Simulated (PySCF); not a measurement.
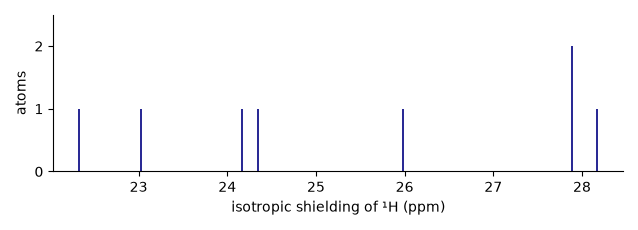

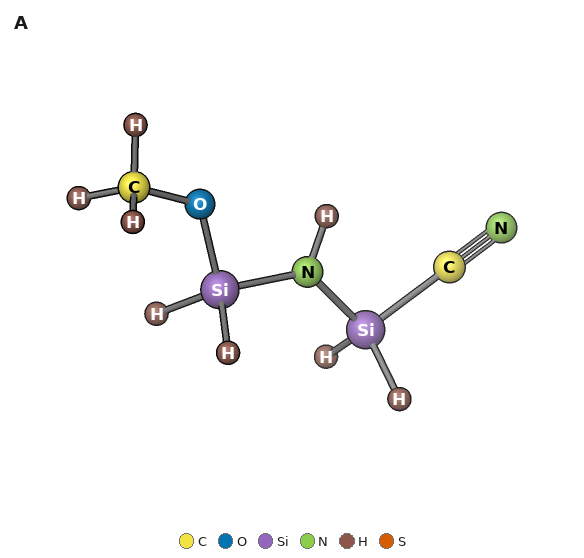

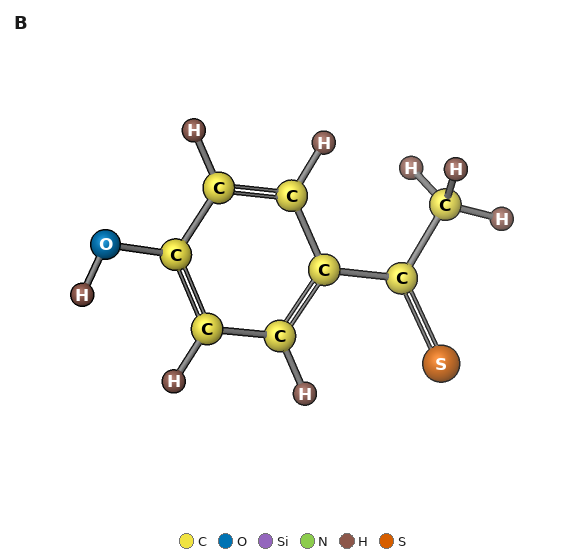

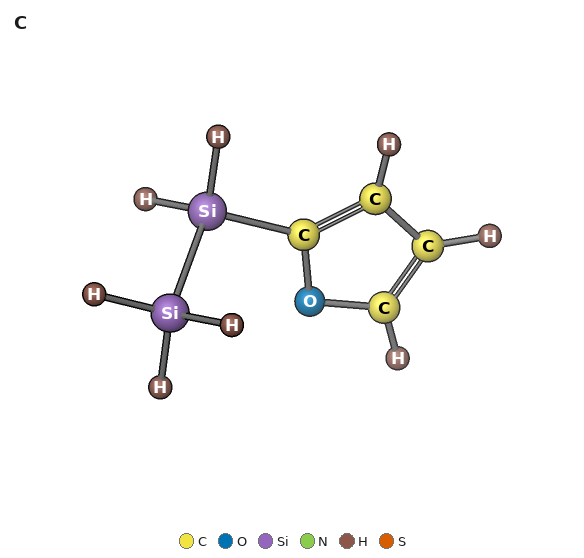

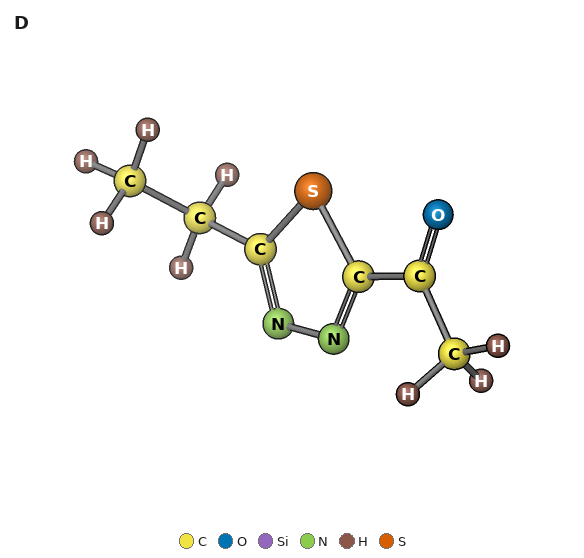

The sticks are computed shieldings of one of the molecules, for one fixed geometry (PBE0-D3(BJ)/def2-SVP) with near-equal lines merged to their mean. Low shielding means a high chemical shift. Method: GIAO PBE0/pcSseg-1 NMR shielding, non-relativistic, IEF-PCM chloroform (PySCF 2.14.0).

Match the spectrum to a structure.

Answer. B, `CC(=S)c1ccc(O)cc1`. Its 8 H atoms give lines at 22.33, 23.02, 24.16, 24.35, 25.98, 27.89 (2 atoms), 28.17 ppm.

Run times: 4 timed runs behind this (PBE0/pcSseg-1 NMR shielding; inputs of 15 to 18 atoms) took 14 to 56 s of wall time each, on one thread of various AMD EPYC, Arm Neoverse and Intel Xeon processors. The hosts were shared, so the times are rough.
